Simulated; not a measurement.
# Li₃ClO: infrared lines

Li₃ClO, cubic, space group Pm3̄m (No. 221), a = 3.840 Å. The modes were computed with PBEsol by linear response (a plane-wave cutoff of 420 eV and 8 × 8 × 8 k-points), at the computed lattice constants. Each line is drawn with a width of 10 cm⁻¹, chosen for the plot; the lines are those of transverse modes, and the longitudinal ones of polar modes lie higher.

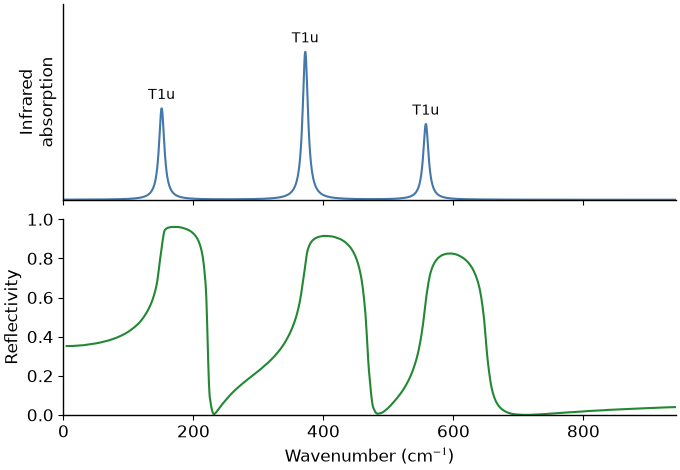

Of the 15 modes at the zone centre three are acoustic. The other 12 lie at four frequencies. The strongest infrared line is the T1u one at 372.1 cm⁻¹. The vibrations raise the dielectric constant from 3.24 (electrons alone) to 15.30. More than 80 % of the light is reflected from about 150 to 215 cm⁻¹, from about 375 to 450 cm⁻¹ and from about 575 to 615 cm⁻¹: reststrahlen bands. The reflectivity treats each mode as an oscillator whose damping is assumed to be 2 % of its frequency.

```
frequency (cm⁻¹)  modes  symmetry  infrared (strongest = 100)
           151.1      3       T1u                          62
           223.7      3       T2u                           0
           372.1      3       T1u                         100
           557.6      3       T1u                          51
```

Cost of the run (DFPT phonons, PBEsol, Li3ClO, 5 atoms, k-mesh 8×8×8, cutoff 420 eV): 12 s of wall time on 8 threads of Arm Neoverse V2, shared host.
